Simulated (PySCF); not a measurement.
**C6H16N2Si: density, localisation and related maps**

The calculation's input:

```
{"job": {"kind": "nmr", "xc": "PBE0", "basis": "pcSseg-1"}, "charge": 0, "multiplicity": 1}
C      4.150678     0.658250     0.132010
C      2.923461    -0.164442     0.319595
N      1.793294     0.353479     0.466554
Si     0.208564    -0.284324     0.672172
C      0.061217    -2.177921     0.854063
C     -0.715155     0.338378    -0.901528
N     -2.120066     0.678319    -0.774423
C     -2.915934    -0.425444    -0.294834
C     -2.338902     1.868870     0.011431
H      4.634047     0.388579    -0.805972
H      4.854524     0.454082     0.937633
H      3.898389     1.714304     0.125985
H      3.092315    -1.250996     0.319467
H     -0.213767     0.367591     1.918210
H      0.281761    -2.688239    -0.080593
H     -0.926762    -2.495706     1.172696
H      0.770881    -2.535470     1.595589
H     -0.643321    -0.419156    -1.688383
H     -0.203587     1.226469    -1.276895
H     -2.704556    -0.677464     0.756165
H     -3.971649    -0.167612    -0.382175
H     -2.719971    -1.301531    -0.910820
H     -1.753302     2.685164    -0.407406
H     -2.058191     1.744204     1.067656
H     -3.394904     2.134762    -0.038373
```

Launched as:

```sh
OMP_NUM_THREADS=1 python probes_run.py task.json out
```

Geometry: GFN2-xTB.

All numbers below come from PBE0/pcSseg-1, SCF density, gas phase, non-relativistic (PySCF 2.14.0).

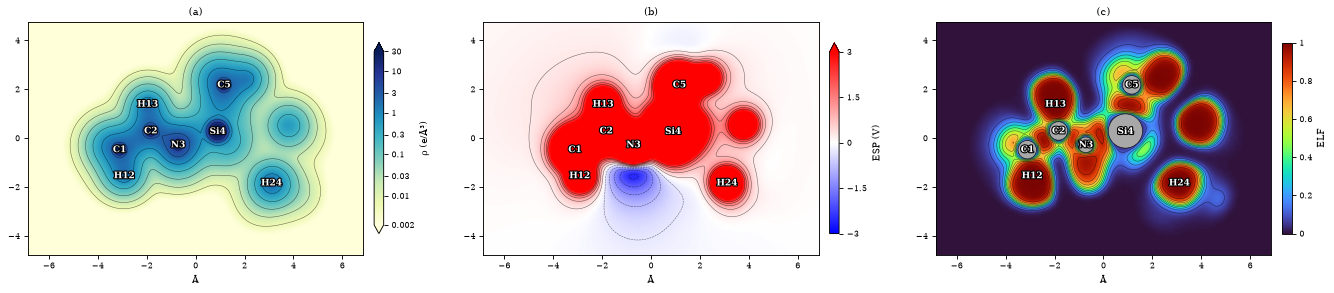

Figure 1. (a) total electron density; (b) electrostatic potential; (c) ELF on the plane of atoms N3, C2 and H13. Grey discs cover the atomic cores in the ELF map.

Question: Interpret the plot.

Answer:
- Atoms in the plane: C, N, Si and H.
- C–N (1.25 Å): ρ at the midpoint is about 2.8 e/Å³; the ELF peaks at about 0.90 between the atoms; a short, multiple covalent bond.
- C–C (1.49 Å): the density is about 1.8 e/Å³ at the midpoint; the ELF peaks at about 0.95 between the atoms (a shared electron pair).
- Si–N (1.72 Å): ρ is about 1.1 e/Å³ halfway; the ELF peaks at about 0.90 between the atoms, as expected for a shared but strongly polarised pair.
- C–Si (1.91 Å): ρ is about 0.91 e/Å³ halfway; the ELF peaks at about 0.95 between the atoms (a shared electron pair).
- C–H (1.09 Å): ρ is about 2 e/Å³ halfway; the ELF climbs to about 1 towards the hydrogen, as it does in any bond to H; a covalent bond by its length.
- The ELF also peaks beside N3, away from the bonds: lone-pair regions.
- In this plane, outside the dense part of the molecule, the potential is most negative (−2.5 V) near N3.

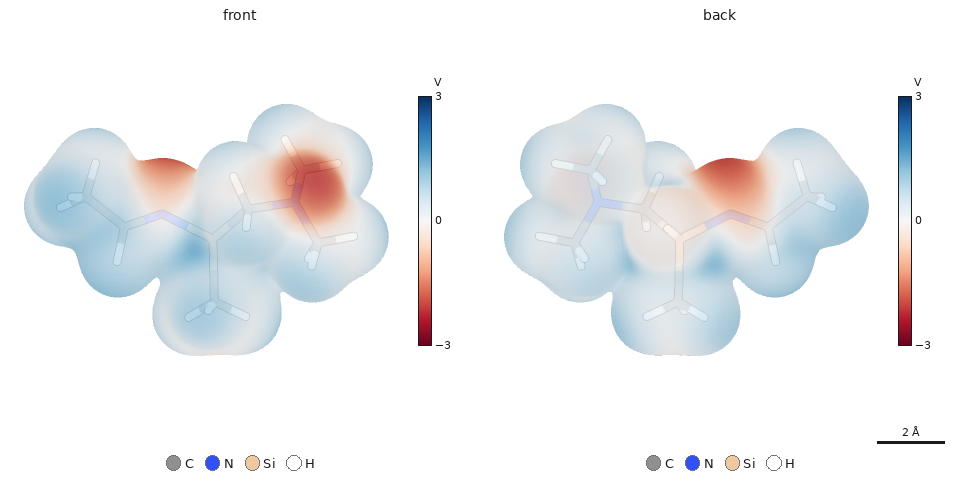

Figure 2. The molecular electrostatic potential painted on the density surface at 0.004 e/bohr³, seen from the front and from behind; red is negative and blue positive.

Question: Describe the electrostatic potential map.

Answer: The most negative region (about −2.0 V, or −46 kcal/mol for a unit charge) lies over N3 and N7, the most positive (about +1.2 V, or +28 kcal/mol for a unit charge) over Si4, H10 and H11.

The PBE0/pcSseg-1 NMR shielding run behind this (25 atoms in its input) took 76 s of wall time on one thread of Arm Neoverse V1, with a peak memory of 1.1 GiB. The host was shared, so the time is rough.
